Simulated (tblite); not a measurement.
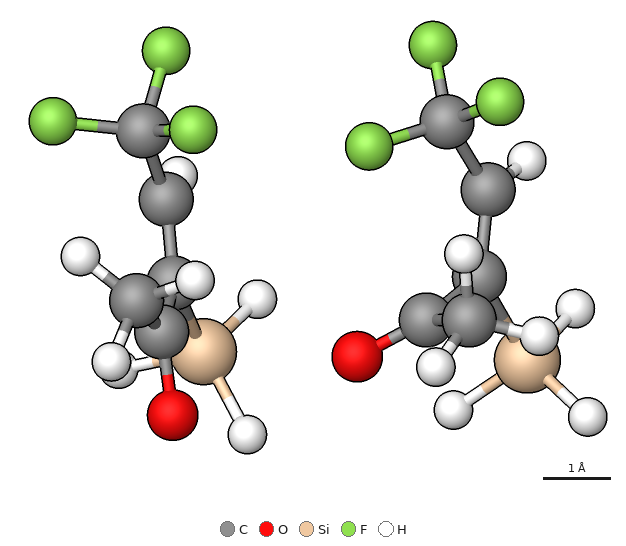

Two geometries of C₅H₇F₃OSi, drawn at one scale. One is the start of a relaxation, the other its converged end. The picture is a ball-and-stick view, seen from a free direction.

Computed with GFN2-xTB geometry optimisation, gas phase (tblite 0.8.0). 

> Which of the two is the end point?

The right one is the relaxed one. The energy falls by 1.026 eV in 198 geometry steps. The atom that moves furthest after the best rigid fit is the O atom (2.16 Å). By element the largest moves are O 2.16 Å, H 1.31 Å, C 0.77 Å, F 0.70 Å, Si 0.31 Å. Among the contacts that change: C–H 1.170 → 1.087 Å, C–F 1.418 → 1.341 Å, C–O 1.270 → 1.205 Å, C–F 1.392 → 1.340 Å. Bond angles that change, for instance: C–C–C 130.2° → 114.6°, H–C–H 100.2° → 110.5°, C–C–O 114.4° → 124.1°. Among other motions, groups turn about C–C by about 70°, C–C by about 45°, C–Si by about 35°.

The GFN2-xTB geometry optimisation behind this (17 atoms in its input) took 6 s of wall time on one thread of Intel Xeon at 2.5 GHz, with a peak memory of 0.18 GiB. The host was shared with other jobs.
